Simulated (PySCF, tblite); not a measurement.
**CH₅GeO radical: geometry, infrared bands and EPR parameters**

What infrared bands and EPR parameters should CH₅GeO radical (`[CH2][O][GeH3]`) show?

The runs use tblite 0.8.0 and PySCF 2.14.0, with density-fitted response routines of our own; the level of theory stands in each step. All values are computed, except where a source is named. Atoms count from 0, in the outputs and in this text.

## Step 1: Starting geometry

8 atoms, charge 0, multiplicity 2; geometry from: force field or distance geometry start.

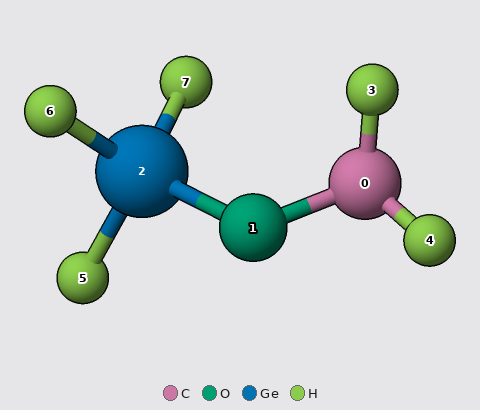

The starting geometry (carbon pink, oxygen teal, germanium blue, hydrogen green), atoms numbered.

## Step 2: Optimising the geometry with GFN2-xTB

The job: settings as JSON, then the geometry in Å.

```
{"job": {"kind": "relax", "xc": "GFN2-xTB", "basis": "xTB"}, "charge": 0, "multiplicity": 2}
C      1.512000    -0.175200    -0.029500
O      0.453300     0.457800     0.620800
Ge    -1.141700    -0.052500     0.073500
H      1.625500     0.232800    -1.078000
H      2.436900     0.028600     0.561700
H     -1.910500    -0.601600     1.316700
H     -1.857300     1.238500    -0.450600
H     -1.109300    -1.119000    -1.039100
```

On the command line:

```console
$ OMP_NUM_THREADS=1 python probes_run.py task.json out
```

The driver reads the jobs from task.json and runs them one after another.

The program printed:

```text
step      E/eV     max force
  0    -288.11849    2.578
  1    -288.28173    1.572
  2    -288.40366    0.812
  3    -288.44059    0.661
  4    -288.47260    0.279
  5    -288.47751    0.207
  6    -288.48392    0.256
  7    -288.48788    0.240
  8    -288.49205    0.157
  9    -288.49488    0.106
 10    -288.49806    0.156
 11    -288.48547    0.881
 12    -288.50229    0.234
 13    -288.50591    0.244
 14    -288.33324    2.647
 15    -288.51108    0.271
 16    -288.51292    0.463
 17    -288.51048    0.649
 18    -288.51992    0.132
 19    -288.52619    0.210
 20    -288.52814    0.147
 21    -288.53005    0.110
 22    -288.53232    0.108
 23    -288.53661    0.135
 24    -288.53888    0.112
 25    -288.54062    0.116
 26    -288.54194    0.110
 27    -288.54361    0.125
 28    -288.54600    0.169
 29    -288.54860    0.177
 30    -288.55090    0.130
 31    -288.55280    0.144
 32    -288.55426    0.154
 33    -288.55553    0.124
 34    -288.55667    0.112
 35    -288.55756    0.084
 36    -288.55821    0.067
 37    -288.55879    0.082
 38    -288.55940    0.076
 39    -288.55979    0.042
 40    -288.55991    0.015
 41    -288.55993    0.009
```

Step by step: (not every step is listed) (the energy doesn't fall at every step)

| step | energy from step 0 (eV) | largest force (eV/Å) |
| --- | --- | --- |
| 0 | 0.0000 | 2.5781 |
| 1 | -0.1632 | 1.5718 |
| 2 | -0.2852 | 0.8115 |
| 3 | -0.3221 | 0.6609 |
| 4 | -0.3541 | 0.2793 |
| 5 | -0.3590 | 0.2068 |
| 6 | -0.3654 | 0.2561 |
| 7 | -0.3694 | 0.2405 |
| 8 | -0.3736 | 0.1574 |
| 10 | -0.3796 | 0.1557 |
| 12 | -0.3838 | 0.2336 |
| 14 | -0.2147 | 2.6472 |
| 16 | -0.3944 | 0.4632 |
| 18 | -0.4014 | 0.1325 |
| 20 | -0.4096 | 0.1471 |
| 22 | -0.4138 | 0.1080 |
| 24 | -0.4204 | 0.1124 |
| 26 | -0.4235 | 0.1103 |
| 28 | -0.4275 | 0.1693 |
| 30 | -0.4324 | 0.1297 |
| 32 | -0.4358 | 0.1538 |
| 34 | -0.4382 | 0.1124 |
| 36 | -0.4397 | 0.0667 |
| 37 | -0.4403 | 0.0819 |
| 38 | -0.4409 | 0.0758 |
| 39 | -0.4413 | 0.0424 |
| 40 | -0.4414 | 0.0151 |
| 41 | -0.4414 | 0.0088 |

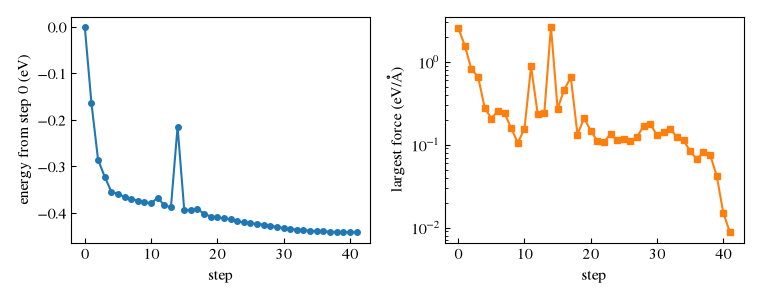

Energy and force, step by step.

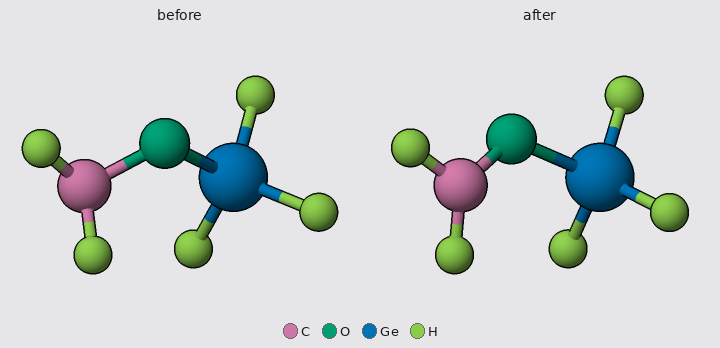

The geometry before (left) and after (right).

Close pairs (by a distance rule), those that changed most:

| bond | before (Å) | after (Å) | change (Å) |
| --- | --- | --- | --- |
| Ge2–H5 | 1.561 | 1.487 | -0.075 |
| Ge2–H6 | 1.566 | 1.503 | -0.064 |
| C0–H3 | 1.131 | 1.076 | -0.055 |
| C0–H4 | 1.116 | 1.075 | -0.042 |
| C0–O1 | 1.394 | 1.354 | -0.040 |
| Ge2–H7 | 1.542 | 1.505 | -0.037 |
| O1–Ge2 | 1.762 | 1.763 | +0.001 |

The next job starts from the end point, and lists it.

## Step 3: Harmonic vibrations with GFN2-xTB

The job: settings as JSON, then the geometry in Å.

```
{"job": {"kind": "ir", "xc": "GFN2-xTB", "basis": "xTB"}, "charge": 0, "multiplicity": 2}
C      1.561956     0.232945    -0.021194
O      0.434893    -0.060247     0.669967
Ge    -1.218560    -0.106850     0.061046
H      1.593654     0.107136    -1.089333
H      2.463991     0.207522     0.562294
H     -1.928236    -0.502507     1.305934
H     -1.600226     1.249173    -0.462293
H     -1.298416    -1.117760    -1.050986
```

The program printed:

```text
mode    cm-1     km/mol
  1     123.8      1.38
  2     173.3      4.29
  3     181.7      0.94
  4     432.9     50.11
  5     474.5    111.63
  6     544.9     89.82
  7     603.7    114.11
  8     745.5    195.00
  9     764.9    160.29
 10     825.8    178.20
 11    1089.9     11.91
 12    1229.1     76.89
 13    1384.2      8.76
 14    1927.8    125.25
 15    1973.5    526.72
 16    2109.2    362.84
 17    3067.9     32.69
 18    3126.0     33.99
```

The strongest bands and the atoms that carry them (share of the mass-weighted mode):

| cm⁻¹ | km/mol | atoms |
| --- | --- | --- |
| 474 | 111.6 | O1 55 %, Ge2 23 %, C0 13 % |
| 604 | 114.1 | H5 45 %, H7 22 %, H6 16 % |
| 746 | 195.0 | H5 45 %, H7 36 %, H6 16 % |
| 765 | 160.3 | H5 60 %, H6 27 %, H7 12 % |
| 826 | 178.2 | H7 49 %, H6 47 % |
| 1928 | 125.2 | H7 58 %, H6 35 % |
| 1974 | 526.7 | H6 61 %, H7 37 % |
| 2109 | 362.8 | H5 93 % |

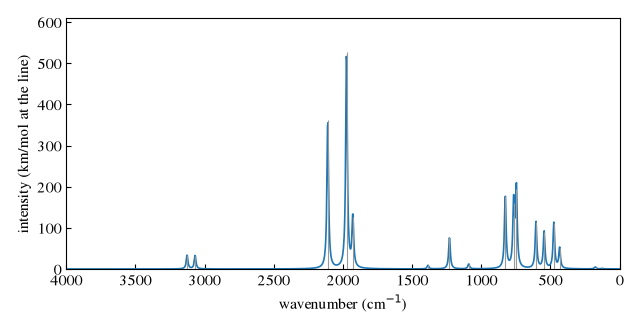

The infrared spectrum from these modes, unscaled. Lines are broadened to a width of 14 cm⁻¹ (Lorentzian).

## Step 4: g tensor and hyperfine couplings: B3LYP/def2-TZVP-core+pcH-1

Settings changed since step 3:

```diff
@@ -1,2 +1,2 @@
-{"job": {"kind": "ir", "xc": "GFN2-xTB", "basis": "xTB"}, "charge": 0, "multiplicity": 2}
+{"job": {"kind": "epr", "basis": "pcH-1"}, "charge": 0, "multiplicity": 2}
 C      1.561956     0.232945    -0.021194
```

With the program's defaults for keys left out, this is: UKS B3LYP, def2-TZVP-core on Ge, pcH-1 on C H O, non-relativistic, mean-field spin-orbit, GIAO.

The program printed:

```text
UKS, coarse grid
  cycle   1  E = -2193.21469781  |g| = 1.39e+00
  cycle   2  E = -2192.91390944  |g| = 1.29e+00
  cycle   3  E = -2193.22896722  |g| = 6.09e-01
  cycle   4  E = -2193.34165102  |g| = 1.60e-01
  cycle   5  E = -2193.34633071  |g| = 3.96e-02
  cycle   6  E = -2193.34678453  |g| = 3.91e-03
  cycle   7  E = -2193.34679034  |g| = 1.66e-03
  cycle   8  E = -2193.34679244  |g| = 4.35e-04
UKS, final grid
  cycle   1  E = -2193.34676425  |g| = 4.73e-04
  cycle   2  E = -2193.34676413  |g| = 7.69e-04
  cycle   3  E = -2193.34676435  |g| = 1.05e-04
  cycle   4  E = -2193.34676435  |g| = 3.67e-05
  cycle   5  E = -2193.34676435  |g| = 8.04e-06
E = -2193.34676435 Eh   <S^2> = 0.7533 (exact 0.7500)
g shifts (ppm)      1          2          3
  rmc          -184       -184       -184
  gc              0         45         38
  oz_so         -96         85       2479
  total        -280        -54       2333
hyperfine (MHz)  atom isotope    a_iso     a_fc   dipolar eigenvalues
    0   13C     124.78     124.85    -77.07    -75.46    152.53
    1   17O     -17.96     -18.12    -63.39     30.46     32.93
    2  73Ge       0.44       0.44     -0.84      0.20      0.65
    3    1H     -46.18     -46.19    -36.23     -0.61     36.83
    4    1H     -51.09     -51.12    -35.93     -0.97     36.90
    5    1H      -2.91      -2.91     -2.25     -1.71      3.96
    6    1H       8.33       8.33     -2.36     -2.06      4.42
    7    1H       5.17       5.17     -2.09     -1.96      4.04
```

Wall time 80 s (1 thread of Intel Xeon Platinum 8259CL at 2.50GHz, shared host); peak memory 0.8 GiB.

Principal g values 2.00204, 2.00227, 2.00465; g(iso) = 2.00299, against 2.00232 for a free electron.

Mean a(iso) over the nuclei that a row names, and the largest dipolar term of the row (other rows stand at the frozen geometry):

| nuclei | isotope | a(iso) (MHz) | a(iso) (G, at g = 2.0023) | largest dipolar term (MHz) |
| --- | --- | --- | --- | --- |
| C0 | 13C | 124.8 | 44.5 | 152.5 |
| H3, H4 | 1H | -48.6 | -17.4 | 36.9 |
| O1 | 17O | -18.0 | -6.4 | -63.4 |
| H5, H6, H7 | 1H | 3.5 | 1.3 | 4.4 |
| Ge2 | 73Ge | 0.4 | 0.2 | -0.8 |

Mulliken spin populations:

| atom | value (e) |
| --- | --- |
| C0 | 0.95 |
| O1 | 0.12 |
| Ge2 | -0.01 |
| H3 | -0.04 |
| H4 | -0.04 |
| H5 | 0.00 |
| H6 | 0.01 |
| H7 | 0.00 |

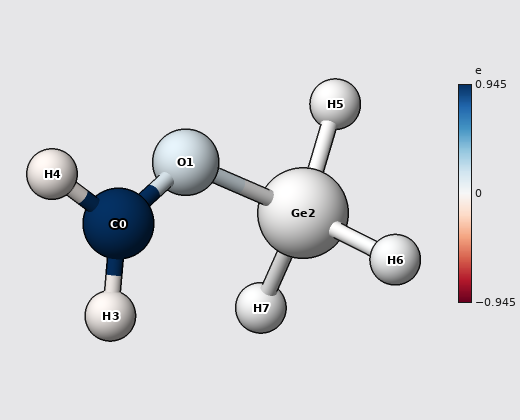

Mulliken spin populations, as colours on the atoms.

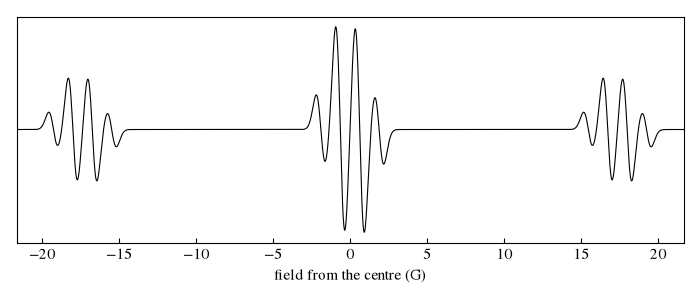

First-order isotropic spectrum (first derivative, main isotopes with spin only, couplings over 0.8 MHz, Gaussian width 0.3 G; couplings of the frozen geometry, rotation of groups not averaged beyond the rows shown).

Orbitals, density, ELF and potential are computed afterwards from the orbital file.

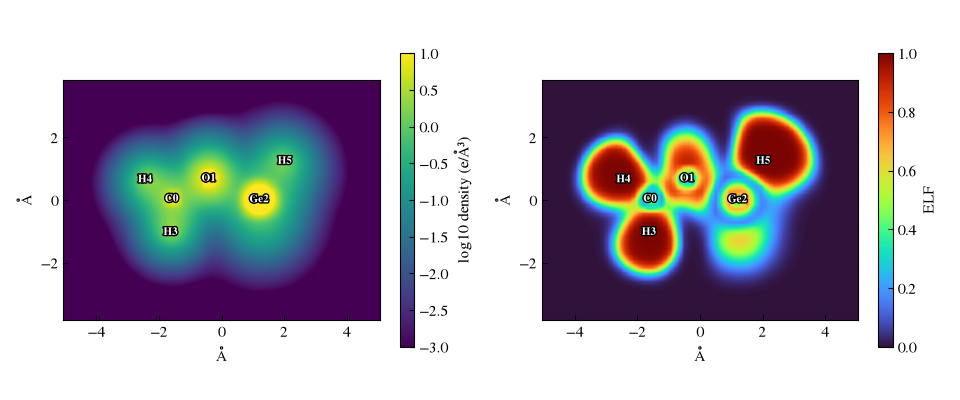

Density (left) and ELF (right) in a plane through or near 6 of the atoms.

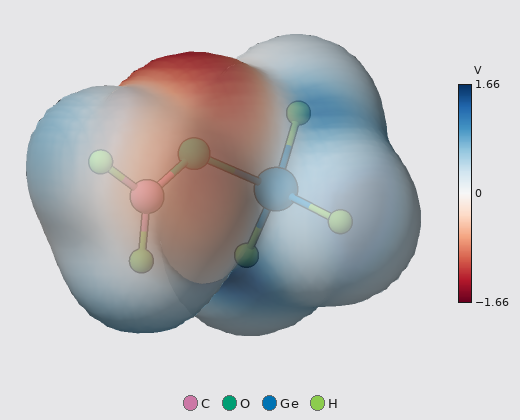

The potential that a unit positive charge feels on the 0.002 e/bohr³ surface, from -1.19 V near O1 to 1.66 V near Ge2.

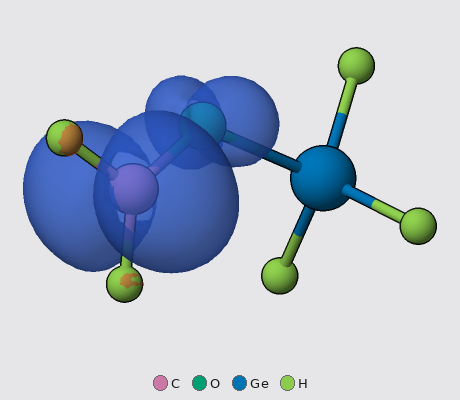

Spin density at ±0.04 e/Å³ (alpha excess blue, beta excess red).

## Step 5: Summary of results

```
                                 quantity                  value
strongest single infrared mode (GFN2-xTB)  1974 cm⁻¹, 527 km/mol
             zero-point energy (GFN2-xTB)          29.7 kcal/mol
                           g(iso) (B3LYP)                2.00299
                                     ⟨S²⟩     0.753 (exact 0.75)
       largest a(iso) (averaged by class)   13C on C0, 124.8 MHz
    surface potential, least and greatest     -1.19 V and 1.66 V
```

Relaxing lowered the energy by 0.441 eV in 41 steps; the close pair that moved most is Ge2–H5, from 1.561 to 1.487 Å. No mode is imaginary among the 18: a minimum at this level. The strongest single mode, at 1974 cm⁻¹, moves mainly H6 and H7. Unscaled tight-binding wavenumbers are off by several per cent, some by more. Its intensities can rank the bands wrongly. Most of the unpaired spin sits on C0 (0.95 e). The isotropic g lies 0.7 ppt above the free-electron value. The hyperfine terms hold no scalar relativity, which the heavier nuclei need.
